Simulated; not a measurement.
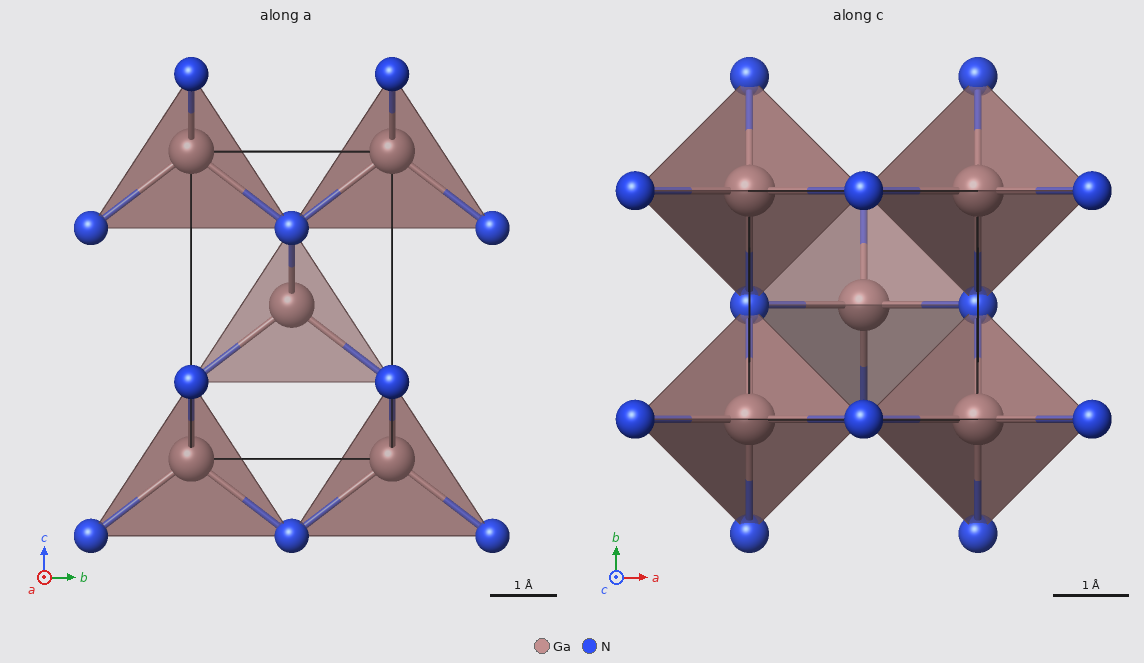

The image is a polyhedral drawing of a crystal, viewed along the a axis and along the c axis. The edges of the conventional unit cell are marked. Some atoms of the next cells are drawn as well.

GaN, space group I-4m2 (No. 119), a = 3.05 Å, b = 3.05 Å, c = 4.68 Å, α = 90.00°, β = 90.00°, γ = 90.00°.

Results below were computed with DFT, r2SCAN, plane waves, PAW; the settings were wavefunction cutoff 500 eV, k-points about 0.31 Å⁻¹ apart, no spin polarisation.

**How large a gap does the method give, if there is one?**

A semiconductor at this level, with a gap of 2.28 eV, direct.

**State the electronic part of the dielectric constant.**

ε∞ averages 5.4.

The structure comes from a structure type filled with these elements by a generator (whether the compound takes this form wasn't checked). The cell was then strained or its atoms displaced on purpose. A calculation with the program used it as input.

Time and hardware: the run behind this (2 atoms in its input) took 50 s on 2 threads of AMD EPYC 7R13 (Zen 3), with a peak memory of 0.8 GiB. The host was shared, and the program was a development build.
